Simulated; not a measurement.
**Single-point calculation, with input and output: LuPd$_{3}$**

System: LuPd$_{3}$ (Pm-3m, 4 atoms in the cell).
Method: DFT PBEsol, scalar-relativistic, plane waves, PAW, no spin polarisation.

The structure was built on a prototype by a generator; it need not be a known phase. Figures and captions count atoms from 1; the log counts them from 0 in places.

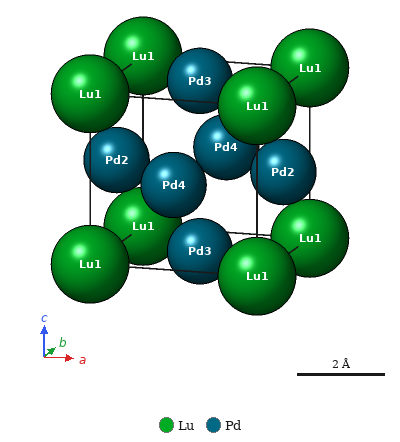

The structure (spheres-only view of the cell of the calculation, seen slightly off an axis; atoms are numbered from 1 in the order of the input). An atom can appear more than once, as a periodic image.

The input
```yaml
crystal:
  lattice:
    - [4.04238308, 0.0, 0.0]
    - [0.0, 4.04238308, 0.0]
    - [0.0, 0.0, 4.04238308]
  atoms:
    - { symbol: Lu, position: [0.0, 0.0, 0.0] }
    - { symbol: Pd, position: [0.0, 0.5, 0.5] }
    - { symbol: Pd, position: [0.5, 0.5, 0.0] }
    - { symbol: Pd, position: [0.5, 0.0, 0.5] }
basis:
  ecutwfc: 420
kpoints:
  mp_grid: { grid: [4, 4, 4] }
hamiltonian:
  xc: pbesol
scf:
  occupations: { method: gaussian, width: 0.1 }
output:
  forces: true
  stress: true
  eigenvalues: true
```

Machine: 8 threads of Intel Xeon (Sapphire Rapids), 32 GiB of memory available, shared host.

Run as:
```bash
dft run input.yaml --threads 8 --pin off --max-ram 14336MiB --backend cpu --events-out ev --progress --plain --runs-dir out
```

The program's output
```
Engine: dft, x86_64-unknown-linux-gnu
Pseudopotentials: kind: paw
Pseudopotential: Lu, paw, valence charge 25, recommended cutoff 420 eV (normal), Lu.paw
Pseudopotential: Pd, paw, valence charge 18, recommended cutoff 420 eV (normal), Pd.paw
Functional definition: PBEsol
  exchange = pbesol_x
  correlation = pbesol_c
Crystal: 4 atoms, lattice volume = 66.056 Å³
Basis set: ecut = 420 eV, 1309 PW (Γ), exchange–correlation on 60×60×60 points (8 copies of the dense FFT grid, shifted against one another)
Bands: 48, of which v1, the nominal top of the filled ones, is band 40 counted from 1 (39 counted from 0)
Symmetry: 48 space group operations
Space group: Pm-3m (ITA 221), of the structure as read, at distance tolerance 4.0e-5 Å
k-points: 10 of 64
Non-local potential: Lu, projectors of the file, l = 0: 3, l = 1: 2, l = 2: 2, l = 3: 3
Non-local potential: Pd, projectors of the file, l = 0: 2, l = 1: 2, l = 2: 2, l = 3: 1
PAW form: soft (Blöchl's): semilocal exchange-correlation on the pseudo side does not see the compensation charge
PAW frozen core: Lu, regenerated for the run's functional, and the local potential with it (the file was generated under x = pbe(κ = 0.804, μ = 0.2195149727645171), c = pbe(β = 0.06672455060314922))
PAW frozen core: Pd, regenerated for the run's functional, and the local potential with it (the file was generated under x = pbe(κ = 0.804, μ = 0.2195149727645171), c = pbe(β = 0.06672455060314922))
PAW one-centre angular grid: Lu, 590 points (default); XC on 64 Gauss nodes
PAW one-centre angular grid: Pd, 590 points (default); XC on 64 Gauss nodes
Initial density: superposition of atomic densities (neutral atoms: chi_scale 0, normalization atom), corrected by the library's trained network
Initial wavefunctions: pseudopotential atomic-orbital guess
Functional: x = pbesol(κ = 0.804, μ = 0.12345679012345678), c = pbesol(β = 0.046)
SCF iter   1: F=—  HF=-35335.041215 eV  |F-HF|=—  |Δ(HF+E_count)|=         —  Δρ=9.06e-3  dr2=6.78e-2  ethr=1.77e-3  ⟨swp⟩=6.3  Hψ=1996  notcnv=0
preconditioner: auto → Resta (q_TF=auto, 2.811 Å⁻¹)  ε∞=10.9  [insulator: Δε(μ)=0.301 eV  Ē_g=10.553 eV  σ=0.100 eV  W_gap=0.75  n_scr=26 (ndim 8)  ℏωp=33.3 eV  f_vac=0.000  D(μ)=1.75/eV (n_scr^D=6)  ε∞_Penn≈10.9]
SCF iter   2: F=—  HF=-35335.026269 eV  |F-HF|=—  |Δ(HF+E_count)|=   1.49e-2  Δρ=3.46e-3  dr2=1.19e-2  ethr=8.58e-5  ⟨swp⟩=2.0  Hψ=956  notcnv=0
SCF iter   3: F=—  HF=-35335.025584 eV  |F-HF|=—  |Δ(HF+E_count)|=   6.84e-4  Δρ=1.49e-3  dr2=9.70e-4  ethr=1.51e-5  ⟨swp⟩=2.0  Hψ=658  notcnv=0
automatic band count: iteration 3 solves 47 bands in place of 48: the levels show a gap, and the empty bands left out lie too high to hold charge; the band table lists the bands solved (type scf.n_extra_bands for more)
SCF iter   4: F=—  HF=-35335.024669 eV  |F-HF|=—  |Δ(HF+E_count)|=   9.16e-4  Δρ=9.08e-4  dr2=5.16e-4  ethr=1.23e-6  ⟨swp⟩=2.9  Hψ=859  notcnv=0
SCF iter   5: F=—  HF=-35335.024528 eV  |F-HF|=—  |Δ(HF+E_count)|=   1.41e-4  Δρ=4.90e-4  dr2=2.05e-4  ethr=6.53e-7  ⟨swp⟩=2.0  Hψ=893  notcnv=0
SCF iter   6: F=—  HF=-35335.024498 eV  |F-HF|=—  |Δ(HF+E_count)|=   2.93e-5  Δρ=1.30e-4  dr2=1.05e-5  ethr=2.59e-7  ⟨swp⟩=2.1  Hψ=804  notcnv=0
automatic band count: iteration 6 solves 46 bands in place of 47: the levels show a gap, and the empty bands left out lie too high to hold charge; the band table lists the bands solved (type scf.n_extra_bands for more)
SCF iter   7: F=—  HF=-35335.024503 eV  |F-HF|=—  |Δ(HF+E_count)|=   4.58e-6  Δρ=1.66e-5  dr2=1.43e-7  ethr=1.33e-8  ⟨swp⟩=2.2  Hψ=841  notcnv=0
SCF iter   8: F=-35335.024503 eV  HF=-35335.024503 eV  |F-HF|=5.03e-8  |Δ(HF+E_count)|=   7.70e-8  Δρ=8.86e-6  dr2=5.36e-8  ethr=1.27e-10  ⟨swp⟩=9.5  Hψ=2583  notcnv=0
SCF 1 converged in 8 iterations: F = -35335.024503 eV  dr2 = 5.36e-8
  greatest PAW one-centre occupation: 0.999 electrons in one spin orbital (limit 2), on the Pd atom at site 3 (counted from 0), in its partial waves of l = 0
```

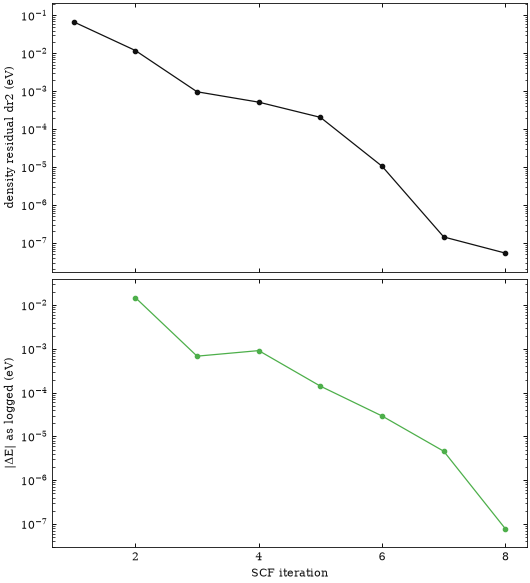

Convergence of the self-consistent field: density residual dr2 and size of the energy change against the SCF iteration. The residual falls at every step.

```
SCF converged after 8 iterations
Free energy (F): -35335.024503 eV
Harris-Foulkes:  -35335.024503 eV  (|F-HF|=5.03e-8)
Internal energy: -35335.014564 eV  (E = F + TS)
E sigma→0 (E₀):  -35335.019533 eV
Entropy (-TS):   -0.009939 eV (-2.485 meV/atom)
Fermi energy:    19.256806 eV
--- Per-component energies (eV) ---
  E_band       = -290.065078
  E_kinetic    = 1967.569218
  E_local      = -11283.883575  (includes V_loc(G=0)·N_el)
  E_nonlocal   = 1239.565413
  E_hartree    = 4662.812142
  E_xc         = -722.505588
  E_vxc        = -894.952791  (∫ρ·V_xc dr)
  E_paw        = -18312.048740  (= ΣΔE_a)
  E_vpaw       = -644.001013  (= ΣTr[D̂ρ^β])
  E_aug_tail   = 0.000573  (compensation charges beyond the density's cutoff)
  E_ewald      = -12888.623746
  E_core_change = 2.099740  (= ΣΔE_core)
  E_smearing   = -0.009939  (= −TS)
  E_closure    = 0.000000  (closes the sum)
  Σ components = -35335.024503   (vs F -35335.024503, Δ=0.00e0)
--- Forces (eV/Å), atoms counted from 1 ---
  atom   1  Lu    -0.00000000     0.00000000     0.00000000
  atom   2  Pd     0.00000000    -0.00000000     0.00000000
  atom   3  Pd    -0.00000000    -0.00000000     0.00000000
  atom   4  Pd    -0.00000000    -0.00000000     0.00000000
  max |Σ_I F_I| component: 7.84e-29 eV/Å
--- Stress (GPa, compression-positive) ---
       -2.572060      -0.000000       0.000000
       -0.000000      -2.572060       0.000000
        0.000000       0.000000      -2.572060
  P = ⅓ Tr σ = -2.5721 GPa (-25.721 kbar)
--- Band table (eV; the first three rows and the last of 10) ---
  k-point 0: bands = ["-64.7226", "-64.6896", "-64.6896", "-36.0489", "-30.5660", "-30.5660", "-30.5660", "-30.4899", "-30.4899", "-30.4899", "-30.3328", "-30.3328", "-30.3328", "-6.7874", "-6.7874", "-6.7874", "12.2495", "14.3258", "14.3258", "14.4164", "14.7394", "14.7394", "14.7394", "15.1751", "15.1751", "15.1751", "15.1875", "15.1875", "15.1875", "15.1902", "16.8906", "16.8906", "16.8906", "18.1920", "18.1920", "18.7496", "19.1873", "19.1873", "19.1873", "22.6243", "22.6243", "22.6243", "23.1855", "23.1855", "25.7287", "25.7287"]
  k-point 1: bands = ["-64.7184", "-64.6938", "-64.6896", "-36.0495", "-30.5523", "-30.5523", "-30.5445", "-30.4945", "-30.4945", "-30.4909", "-30.3543", "-30.3419", "-30.3419", "-6.8304", "-6.7921", "-6.7921", "13.0106", "14.5950", "14.7605", "14.7795", "14.8718", "15.0409", "15.0409", "15.1629", "15.1629", "15.1880", "15.2554", "15.2890", "15.2890", "15.2930", "16.5920", "17.0847", "17.0847", "17.8269", "18.1463", "18.1463", "18.2116", "18.3860", "19.1883", "19.7713", "22.3479", "22.3479", "22.7996", "23.9408", "25.5683", "26.4027"]
  k-point 2: bands = ["-64.7116", "-64.7006", "-64.6896", "-36.0501", "-30.5327", "-30.5327", "-30.5164", "-30.5044", "-30.5044", "-30.4918", "-30.3824", "-30.3515", "-30.3515", "-6.8729", "-6.7969", "-6.7969", "14.5464", "14.6102", "14.9623", "14.9732", "15.1102", "15.1174", "15.1174", "15.1585", "15.1585", "15.4812", "15.5464", "15.6332", "16.0980", "16.1844", "16.1844", "16.4872", "16.4872", "17.3795", "17.5720", "17.5720", "17.6239", "17.6610", "18.3515", "19.1893", "21.7057", "21.7057", "22.3888", "23.7032", "25.4262", "27.6628"]
  k-point 9: bands = ["-64.7005", "-64.7005", "-64.7005", "-36.0461", "-30.5874", "-30.5874", "-30.5874", "-30.5392", "-30.4246", "-30.4246", "-30.4246", "-30.3027", "-30.3027", "-6.8322", "-6.8322", "-6.8322", "14.3639", "14.4657", "14.4657", "14.4657", "15.1634", "15.1797", "15.1797", "15.1797", "15.1896", "15.1896", "15.1896", "16.3182", "16.3182", "16.3182", "17.0000", "17.0000", "17.0000", "17.2447", "17.2447", "18.8617", "18.8617", "18.8617", "19.9379", "20.6544", "20.6545", "20.6545", "22.1213", "22.1213", "22.1213", "25.4061"]
```

Summary

| quantity | value |
| --- | --- |
| outcome | converged |
| space group (tolerance 0.01 Å) | Pm-3m (221) |
| electrons treated | 79 |
| free energy | −35335.0245 eV |
| Fermi energy | 19.257 eV |
| gap on the k-point mesh | none (metallic) |
| pressure | −2.57 GPa |
| largest force (length of the vector) | under 0.001 eV/Å |
| wall time | 0.56 s (CPU time 2.2 s) |
| peak memory | 0.48 GiB |
